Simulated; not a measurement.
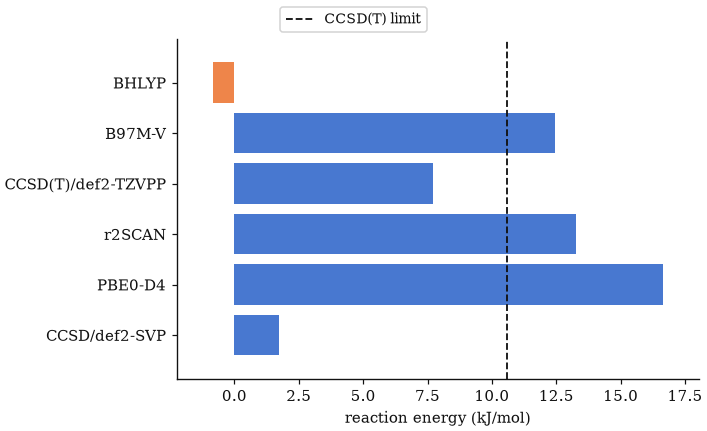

Electronic reaction energy of CH₅NSSi (CS[Si]N) [singlet] + NH₃ (N) → SiN₂H₄ (N[Si]N) [singlet] + CH₄S (CS) (SMILES in brackets) at several levels (functionals in def2-TZVPP unless a basis is named), isolated molecules at PBE0-D4 triple-zeta geometries, minima by their frequencies, no zero-point or thermal terms. The line is frozen-core CCSD(T) at the basis limit (MP2 extrapolated from triple and quadruple zeta, plus CCSD(T) less MP2 in a smaller set). No dispersion term is added to BHLYP and r2SCAN. The distance of CCSD(T)/def2-TZVPP and CCSD/def2-SVP to the limit includes basis error.

### What range do the values span, the line included?

From −0.8 kJ/mol (BHLYP) to 16.6 kJ/mol (PBE0-D4).

### Give the values.

| level | kJ/mol | less CCSD(T) limit |
| --- | --- | --- |
| BHLYP | −0.8 | −11.4 |
| B97M-V | 12.4 | 1.8 |
| CCSD(T)/def2-TZVPP | 7.7 | −2.9 |
| r2SCAN | 13.3 | 2.7 |
| PBE0-D4 | 16.6 | 6.0 |
| CCSD/def2-SVP | 1.7 | −8.9 |
| CCSD(T) limit | 10.6 | 0.0 |

Known limits of this run: one conformer of each flexible molecule.
